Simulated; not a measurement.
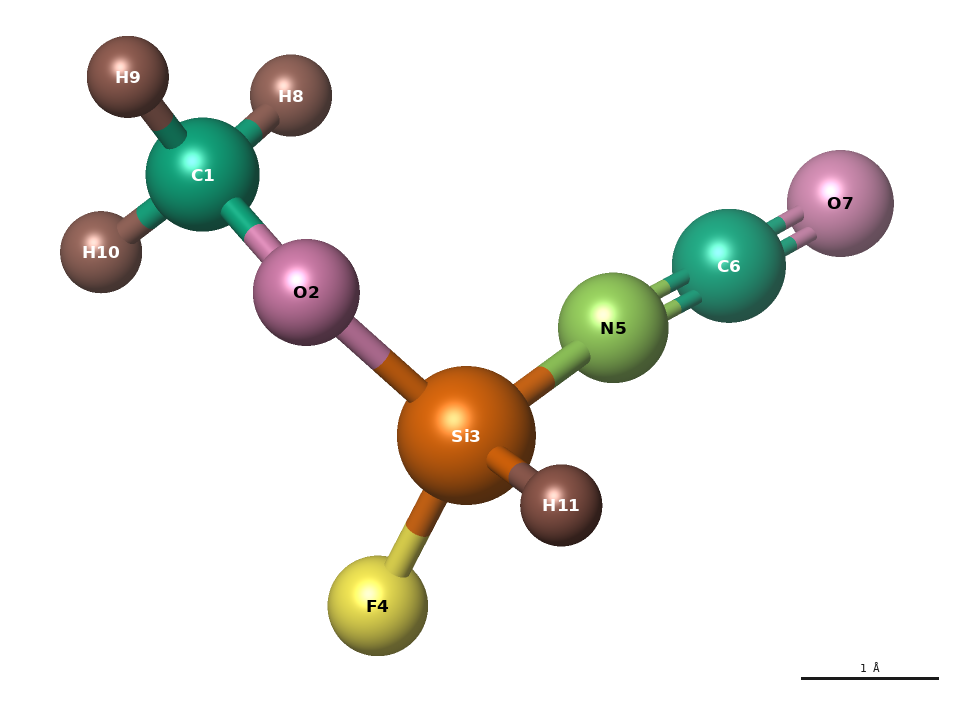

The atoms are numbered. Computed geometry: PBE-D4/def2-SVP optimisation. No frequency run is at hand to confirm it as a minimum.

Give these bond angles: O2–C1–H8, O2–C1–H9, O2–C1–H10, C1–O2–Si3, O2–Si3–F4, O2–Si3–N5, O2–Si3–H11, F4–Si3–N5, F4–Si3–H11, N5–Si3–H11, Si3–N5–C6, N5–C6–O7.

```csv
angle,degrees
O2–C1–H8,111.9
O2–C1–H9,108.3
O2–C1–H10,111.4
C1–O2–Si3,126.0
O2–Si3–F4,110.9
O2–Si3–N5,110.1
O2–Si3–H11,107.9
F4–Si3–N5,106.2
F4–Si3–H11,109.5
N5–Si3–H11,112.3
Si3–N5–C6,173.5
N5–C6–O7,179.2
```

Run time: the run behind this (11 atoms in its input) took 23 s on 2 threads of AMD EPYC 7R13. The host was shared, so the time is rough. The program was a development build.
